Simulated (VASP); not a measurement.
PbSe: single-point calculation

The run: single-point calculation of PbSe (F-43m, 2 atoms in the cell). Method and program: DFT, plane waves, PAW, settings varied from a PBE run (VASP 6.6.1).

The structure was built on a prototype by a generator. The geometry comes from this level: r2SCAN.

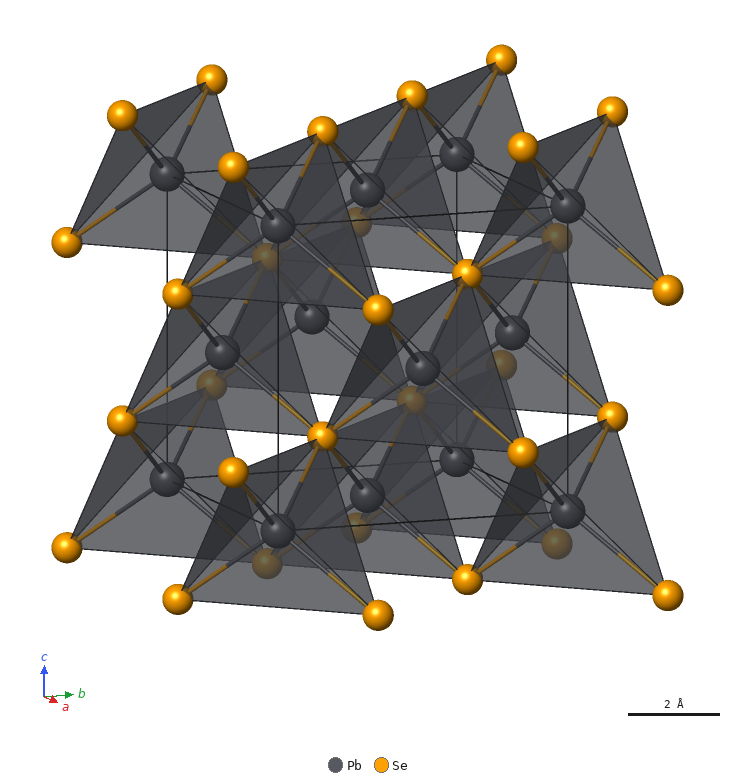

Fig. 1: The structure (polyhedral view of the cell 4 times as large as that of the calculation, set on its symmetry axes, seen slightly off an axis; polyhedra are completed across the faces of the cell).

INCAR
```
ENCUT = 520.000000
SIGMA = 0.020000
EDIFF = 1.00e-07
GGA = PE
PREC = Accurate
IBRION = -1
ISIF = 2
ISMEAR = -1
NBANDS = 17
NSW = 0
LASPH = .TRUE.
LCHARG = .FALSE.
LWAVE = .FALSE.
LREAL = .FALSE.
AMIX = 0.8
NELM = 61
```

KPOINTS
```
KPOINTS created by Atomic Simulation Environment
0
Gamma
6 6 6
0 0 0
```

POSCAR
```
Pb Se
 1.0000000000000000
     0.0000000000000000    3.4232041300268978    3.4232041300268978
     3.4232041300268978   -0.0000000000000000    3.4232041300268978
     3.4232041300268978    3.4232041300268978   -0.0000000000000000
 Pb  Se
   1   1
Cartesian
 -0.0000000000000000 -0.0000000000000000  0.0000000000000000
  1.7116020650134487  1.7116020650134487  1.7116020650134487
```

Launch command:
```bash
mpirun -np 1 vasp_std
```

OSZICAR
```
N       E                     dE             d eps       ncg     rms          rms(c)
DAV:   1     0.161105274431E+03    0.16111E+03   -0.91028E+03   544   0.109E+03
DAV:   2     0.558824695493E+01   -0.15552E+03   -0.15004E+03   580   0.281E+02
DAV:   3    -0.792375545051E+01   -0.13512E+02   -0.13428E+02   695   0.925E+01
DAV:   4    -0.827234463598E+01   -0.34859E+00   -0.34827E+00   638   0.187E+01
DAV:   5    -0.828559272750E+01   -0.13248E-01   -0.13248E-01   772   0.341E+00    0.305E+00
DAV:   6    -0.799786706817E+01    0.28773E+00   -0.48858E+00   819   0.120E+01    0.269E+00
DAV:   7    -0.782560582844E+01    0.17226E+00   -0.10773E+00   807   0.546E+00    0.880E-01
DAV:   8    -0.783549447590E+01   -0.98886E-02   -0.62463E-02   600   0.136E+00    0.205E-01
DAV:   9    -0.783440845780E+01    0.10860E-02   -0.43564E-03   664   0.384E-01    0.557E-02
DAV:  10    -0.783450870490E+01   -0.10025E-03   -0.52621E-04   576   0.104E-01    0.232E-02
DAV:  11    -0.783451204961E+01   -0.33447E-05   -0.11678E-05   694   0.244E-02    0.651E-03
DAV:  12    -0.783451236268E+01   -0.31306E-06   -0.22476E-06   601   0.133E-02    0.130E-03
DAV:  13    -0.783451226458E+01    0.98101E-07   -0.18962E-07   458   0.530E-03
   1 F= -.78345123E+01 E0= -.78345123E+01  d E =-.318404E-09
```

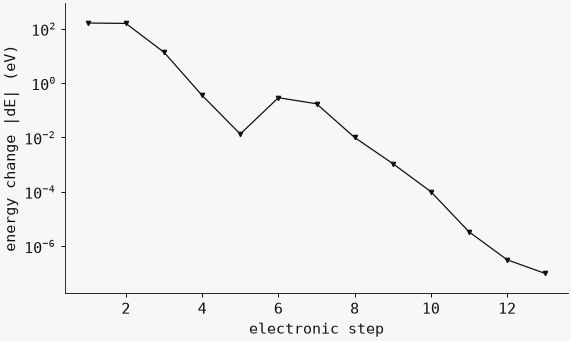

Fig. 2: Convergence of the self-consistent field: energy change |dE| against the electronic step. It takes 13 electronic steps. The density is held fixed in the first few steps, and dE rises again when its update begins.

Parts of OUTCAR
```
k-points           NKPTS =     16   k-points in BZ     NKDIM =     16   number of bands    NBANDS=     17

   NELECT =      20.0000    total number of electrons

   dimension x,y,z NGX =    36 NGY =   36 NGZ =   36
   dimension x,y,z NGXF=    72 NGYF=   72 NGZF=   72

  energy-cutoff  :      520.00
  volume of cell :       80.23
      direct lattice vectors                 reciprocal lattice vectors
     0.000000000  3.423204130  3.423204130    -0.146061988  0.146061988  0.146061988
     3.423204130  0.000000000  3.423204130     0.146061988 -0.146061988  0.146061988
     3.423204130  3.423204130  0.000000000     0.146061988  0.146061988 -0.146061988

 k-points in reciprocal lattice and weights: KPOINTS created by Atomic Simulation Env
   0.00000000  0.00000000  0.00000000       0.005
   0.16666667  0.00000000  0.00000000       0.037
   0.33333333  0.00000000  0.00000000       0.037
   0.50000000  0.00000000  0.00000000       0.019
   0.16666667  0.16666667  0.00000000       0.028
   0.33333333  0.16666667  0.00000000       0.111
   0.50000000  0.16666667  0.00000000       0.111
  -0.33333333  0.16666667  0.00000000       0.111
  -0.16666667  0.16666667  0.00000000       0.056
   0.33333333  0.33333333  0.00000000       0.028
   0.50000000  0.33333333  0.00000000       0.111
  -0.33333333  0.33333333  0.00000000       0.056
   0.50000000  0.50000000  0.00000000       0.014
   0.50000000  0.33333333  0.16666667       0.111
  -0.33333333  0.33333333  0.16666667       0.111
  -0.33333333  0.50000000  0.16666667       0.056

 E-fermi :   2.6183

 k-point     1 :       0.0000    0.0000    0.0000
  band No.  band energies     occupation
      1     -14.4568      2.00000
      2     -14.4568      2.00000
      3     -14.4568      2.00000
      4     -14.4261      2.00000
      5     -14.4261      2.00000
      6     -10.4429      2.00000
      7      -4.0445      2.00000
      8       0.7194      2.00000
      9       0.7194      2.00000
     10       0.7194      2.00000
     11       4.4564      0.00000
     12       4.4564      0.00000
     13       4.4564      0.00000
     14       7.0570      0.00000
     15      10.5636      0.00000
     16      10.5636      0.00000
     17      11.3749      0.00000

 k-point     2 :       0.1667    0.0000    0.0000
  band No.  band energies     occupation
      1     -14.4633      2.00000
      2     -14.4545      2.00000
      3     -14.4545      2.00000
      4     -14.4259      2.00000
      5     -14.4259      2.00000
      6     -10.3147      2.00000
      7      -4.4318      2.00000
      8       0.5643      2.00000
      9       0.5643      2.00000
     10       0.7059      2.00000
     11       4.4111      0.00000
     12       4.7129      0.00000
     13       4.7129      0.00000
     14       8.1260      0.00000
     15       9.8542      0.00000
     16       9.8542      0.00000
     17      10.7738      0.00000

 k-point     3 :       0.3333    0.0000    0.0000
  band No.  band energies     occupation
      1     -14.4762      2.00000
      2     -14.4506      2.00000
      3     -14.4506      2.00000
      4     -14.4247      2.00000
      5     -14.4247      2.00000
      6     -10.0211      2.00000
      7      -5.1699      2.00000
      8       0.3027      2.00000
      9       0.3027      2.00000
     10       0.4818      2.00000
     11       5.0968      0.00000
     12       5.0968      0.00000
     13       5.2105      0.00000
     14       8.8327      0.00000
     15       9.9470      0.00000
     16       9.9470      0.00000
     17      11.1471      0.00000

 k-point     4 :       0.5000    0.0000    0.0000
  band No.  band energies     occupation
      1     -14.4825      2.00000
      2     -14.4492      2.00000
      3     -14.4492      2.00000
      4     -14.4236      2.00000
      5     -14.4236      2.00000
      6      -9.8482      2.00000
      7      -5.5395      2.00000
      8       0.1890      2.00000
      9       0.1890      2.00000
     10       0.3361      2.00000
     11       5.2189      0.00000
     12       5.2189      0.00000
     13       5.9941      0.00000
     14       8.8737      0.00000
     15      10.2612      0.00000
     16      10.7151      0.00000
     17      10.7151      0.00000

 k-point     5 :       0.1667    0.1667    0.0000
  band No.  band energies     occupation
      1     -14.4682      2.00000
      2     -14.4521      2.00000
      3     -14.4521      2.00000
      4     -14.4275      2.00000
      5     -14.4246      2.00000
      6     -10.2710      2.00000
      7      -4.5428      2.00000
      8       0.3241      2.00000
      9       0.3241      2.00000
     10       1.1776      2.00000
     11       3.7549      0.00000
     12       5.1153      0.00000
     13       5.1153      0.00000
     14       8.4343      0.00000
     15       8.8056      0.00000
     16      10.8095      0.00000
     17      12.0374      0.00000

 k-point     6 :       0.3333    0.1667    0.0000
  band No.  band energies     occupation
      1     -14.4791      2.00000
      2     -14.4487      2.00000
      3     -14.4478      2.00000
      4     -14.4279      2.00000
      5     -14.4232      2.00000
      6     -10.0268      2.00000
      7      -5.1285      2.00000
      8      -0.1384      2.00000
      9       0.0493      2.00000
     10       1.4044      2.00000
     11       3.8773      0.00000
     12       5.6038      0.00000
     13       5.6182      0.00000
     14       8.4918      0.00000
     15       9.7635      0.00000
     16      10.8002      0.00000
     17      11.8323      0.00000

 k-point     7 :       0.5000    0.1667    0.0000
  band No.  band energies     occupation
      1     -14.4856      2.00000
      2     -14.4476      2.00000
      3     -14.4460      2.00000
      4     -14.4261      2.00000
      5     -14.4230      2.00000
      6      -9.7955      2.00000
      7      -5.6013      2.00000
      8      -0.5753      2.00000
      9      -0.0133      2.00000
     10       1.3853      2.00000
     11       4.6601      0.00000
     12       5.6900      0.00000
     13       5.8669      0.00000
     14       9.0282      0.00000
     15       9.9297      0.00000
     16      10.8779      0.00000
     17      11.0515      0.00000

 k-point     8 :      -0.3333    0.1667    0.0000
  band No.  band energies     occupation
      1     -14.4826      2.00000
      2     -14.4482      2.00000
      3     -14.4476      2.00000
      4     -14.4252      2.00000
      5     -14.4243      2.00000
      6      -9.8559      2.00000
      7      -5.4841      2.00000
      8      -0.5983      2.00000
      9       0.1760      2.00000
     10       1.3183      2.00000
     11       4.9505      0.00000
     12       5.3873      0.00000
     13       5.5395      0.00000
     14       9.3824      0.00000
     15       9.6234      0.00000
     16      10.2195      0.00000
     17      11.3916      0.00000

 k-point     9 :      -0.1667    0.1667    0.0000
  band No.  band energies     occupation
      1     -14.4724      2.00000
      2     -14.4519      2.00000
      3     -14.4504      2.00000
      4     -14.4266      2.00000
      5     -14.4245      2.00000
      6     -10.1275      2.00000
      7      -4.9056      2.00000
      8      -0.1331      2.00000
      9       0.4729      2.00000
     10       1.1092      2.00000
     11       4.3814      0.00000
     12       4.9030      0.00000
     13       5.3339      0.00000
     14       9.2144      0.00000
     15       9.2315      0.00000
     16       9.7563      0.00000
     17      11.9589      0.00000

 k-point    10 :       0.3333    0.3333    0.0000
  band No.  band energies     occupation
      1     -14.4902      2.00000
      2     -14.4425      2.00000
      3     -14.4425      2.00000
      4     -14.4306      2.00000
      5     -14.4215      2.00000
      6      -9.8665      2.00000
      7      -5.4434      2.00000
      8      -0.2660      2.00000
      9      -0.2660      2.00000
     10       1.7309      2.00000
     11       3.1480      0.00000
     12       6.4153      0.00000
     13       6.4153      0.00000
     14       7.8530      0.00000
     15      10.7469      0.00000
     16      11.4858      0.00000
     17      13.4410      0.00000

 k-point    11 :       0.5000    0.3333    0.0000
  band No.  band energies     occupation
      1     -14.4951      2.00000
      2     -14.4416      2.00000
      3     -14.4402      2.00000
      4     -14.4303      2.00000
      5     -14.4213      2.00000
      6      -9.6801      2.00000
      7      -5.7802      2.00000
      8      -0.6965      2.00000
      9      -0.3562      2.00000
     10       1.9209      2.00000
     11       3.5206      0.00000
     12       6.4576      0.00000
     13       6.6657      0.00000
     14       8.3064      0.00000
     15      10.5106      0.00000
     16      11.3846      0.00000
     17      12.6954      0.00000

 k-point    12 :      -0.3333    0.3333    0.0000
  band No.  band energies     occupation
      1     -14.4906      2.00000
      2     -14.4451      2.00000
      3     -14.4423      2.00000
      4     -14.4273      2.00000
      5     -14.4236      2.00000
      6      -9.6753      2.00000
      7      -5.7845      2.00000
      8      -0.9732      2.00000
      9      -0.1603      2.00000
     10       1.8811      2.00000
     11       4.5362      0.00000
     12       5.8824      0.00000
     13       6.1603      0.00000
     14       8.2520      0.00000
     15      10.1158      0.00000
     16      11.0131      0.00000
     17      12.6857      0.00000

 k-point    13 :       0.5000    0.5000    0.0000
  band No.  band energies     occupation
      1     -14.5008      2.00000
      2     -14.4378      2.00000
      3     -14.4378      2.00000
      4     -14.4324      2.00000
      5     -14.4200      2.00000
      6      -9.6162      2.00000
      7      -5.8949      2.00000
      8      -0.5058      2.00000
      9      -0.5058      2.00000
     10       1.8289      2.00000
     11       2.9773      0.00000
     12       7.2023      0.00000
     13       7.2023      0.00000
     14       8.2821      0.00000
     15      10.2777      0.00000
     16      12.0575      0.00000
     17      12.2478      0.00000

 k-point    14 :       0.5000    0.3333    0.1667
  band No.  band energies     occupation
      1     -14.4874      2.00000
      2     -14.4465      2.00000
      3     -14.4432      2.00000
      4     -14.4283      2.00000
      5     -14.4227      2.00000
      6      -9.8024      2.00000
      7      -5.5638      2.00000
      8      -0.6643      2.00000
      9      -0.1647      2.00000
     10       1.8457      2.00000
     11       4.0330      0.00000
     12       5.5819      0.00000
     13       6.2982      0.00000
     14       8.5790      0.00000
     15      10.1890      0.00000
     16      11.1054      0.00000
     17      12.0336      0.00000

 k-point    15 :      -0.3333    0.3333    0.1667
  band No.  band energies     occupation
      1     -14.4904      2.00000
      2     -14.4466      2.00000
      3     -14.4411      2.00000
      4     -14.4274      2.00000
      5     -14.4234      2.00000
      6      -9.6753      2.00000
      7      -5.7849      2.00000
      8      -0.8794      2.00000
      9      -0.3277      2.00000
     10       2.0317      2.00000
     11       4.6434      0.00000
     12       5.2335      0.00000
     13       6.5977      0.00000
     14       8.2953      0.00000
     15      10.4774      0.00000
     16      10.8993      0.00000
     17      12.0097      0.00000

 k-point    16 :      -0.3333    0.5000    0.1667
  band No.  band energies     occupation
      1     -14.4954      2.00000
      2     -14.4436      2.00000
      3     -14.4383      2.00000
      4     -14.4297      2.00000
      5     -14.4220      2.00000
      6      -9.6127      2.00000
      7      -5.8853      2.00000
      8      -0.7039      2.00000
      9      -0.6622      2.00000
     10       2.2276      2.00000
     11       3.8481      0.00000
     12       5.8776      0.00000
     13       6.9693      0.00000
     14       8.2292      0.00000
     15      10.5278      0.00000
     16      11.6795      0.00000
     17      11.7202      0.00000

  Total        0.3704250      0.3704250      0.3704250      0.0000000      0.0000000      0.0000000
  in kB        7.3974581      7.3974581      7.3974581      0.0000000      0.0000000      0.0000000
  external PRESSURE =       7.3974581 kB  Pullay stress =       0.0000000 kB

 POSITION                                       TOTAL-FORCE (eV/Angst)
 -----------------------------------------------------------------------------------
      0.00000      0.00000      0.00000         0.000000      0.000000     -0.000000
      1.71160      1.71160      1.71160        -0.000000     -0.000000      0.000000
 -----------------------------------------------------------------------------------
    total drift:                                0.000000      0.000000      0.000000

  FREE ENERGIE OF THE ION-ELECTRON SYSTEM (eV)
  ---------------------------------------------------
  free  energy   TOTEN  =        -7.8345122646 eV

  energy  without entropy=       -7.8345122643  energy(sigma->0) =       -7.83451226
```

Key numbers

```tsv
quantity	value
outcome	converged
space group (tolerance 0.01 Å)	F-43m (216)
electrons treated	20
free energy	−7.8345 eV
Fermi energy	2.618 eV
band gap	0.75 eV
pressure	0.74 GPa
largest force (length of the vector)	under 0.001 eV/Å
hardware	1 CPU thread, shared host
wall time	8.8 s
peak memory	0.2 GiB
```

Settings chosen away from the usual ones: AMIX = 0.8; NELM = 61. Spin–orbit coupling is left out, which matters for Pb.

Hardware: one MPI rank of Intel Xeon 6975P-C. The machine was shared with other jobs.
